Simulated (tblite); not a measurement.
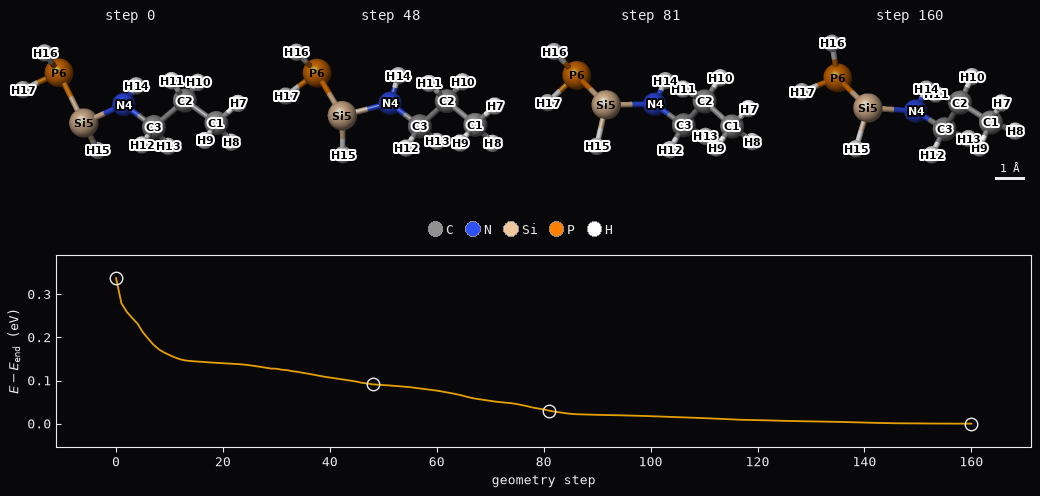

Frames of a relaxation of C3H11NPSi (multiplicity 2), marked on the history of the run. The picture is a ball-and-stick view, seen at a tilt.

Theory: GFN2-xTB geometry optimisation, gas phase (tblite). 

### Describe the path.

The energy falls by 0.337 eV in 160 geometry steps. H15 moves most after the best rigid fit: 1.84 Å. By element the largest moves are H 1.84 Å, N 0.83 Å, Si 0.77 Å, C 0.64 Å, P 0.19 Å. Some distances before and after: P6–H16 1.419 → 1.383 Å, Si5–P6 2.208 → 2.236 Å, N4–Si5 1.698 → 1.725 Å, C2–H10 1.111 → 1.093 Å. Bond angles that change, for instance: Si5–N4–H14 107.0° → 117.5°, Si5–P6–H17 97.9° → 92.9°, P6–Si5–H15 107.5° → 112.0°. Among other motions, groups turn about Si5–P6 by about 35°. Cost: 0.94 s on 1 thread of Arm Neoverse V2, with other jobs on the host. From step 0 to 48: H15 moves most (0.90 Å), energy −0.246 eV. From step 48 to 81: H15 moves most (0.97 Å), energy −0.061 eV. From step 81 to 160: H atoms move most (0.64 Å), energy −0.030 eV.

```csv
step,"E − E(0), eV"
0,0.0000
1,-0.0582
2,-0.0781
3,-0.0923
4,-0.1053
5,-0.1252
6,-0.1404
7,-0.1545
8,-0.1651
9,-0.1725
10,-0.1785
18,-0.1959
26,-0.2039
34,-0.2174
42,-0.2341
49,-0.2473
57,-0.2561
65,-0.2730
73,-0.2889
81,-0.3072
89,-0.3166
97,-0.3189
105,-0.3225
113,-0.3266
121,-0.3295
128,-0.3317
136,-0.3335
144,-0.3362
152,-0.3371
160,-0.3375
```
